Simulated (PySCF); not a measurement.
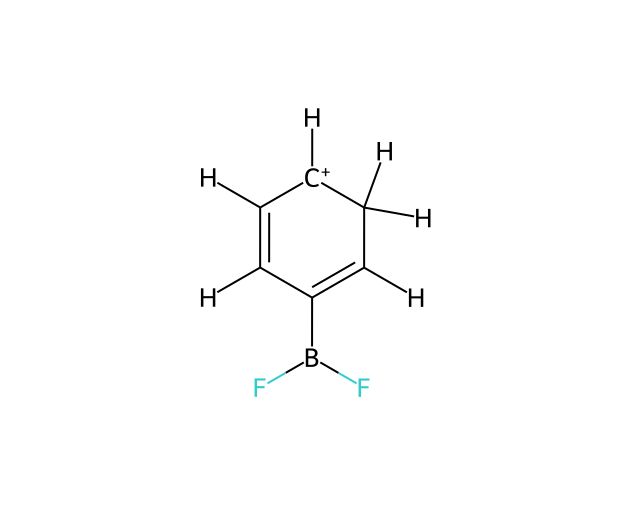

State: charge +1, singlet. Computed geometry: GFN2-xTB optimisation. No frequency run is at hand to confirm it as a minimum. Method: CAM-B3LYP/def2-SVPD, gas phase (PySCF 2.14.0). Excitations: vertical, linear response.

Predict the main results.

The species is C₆H₆BF₂⁺ (`FB(F)C1=CC[CH+]C=C1`).
- HOMO energy (Kohn–Sham orbital): −14.76 eV
- LUMO energy (Kohn–Sham orbital): −7.66 eV
- HOMO–LUMO gap: 7.10 eV
- mean static polarisability: 74.4 bohr³
- lowest vertical singlet excitation: 4.18 eV
- its oscillator strength: 0.117
- brightest of the 8 lowest singlets: 6.99 eV
- its oscillator strength: 0.58

The geometry is semi-empirical. Around B such bond lengths and angles can be off by a tenth of an ångström or more and by several degrees, and values that hang on the shape move with them.

Timing: the TDDFT CAM-B3LYP/def2-SVPD run behind this (15 atoms in its input) took 97 s on one thread (processor not recorded).
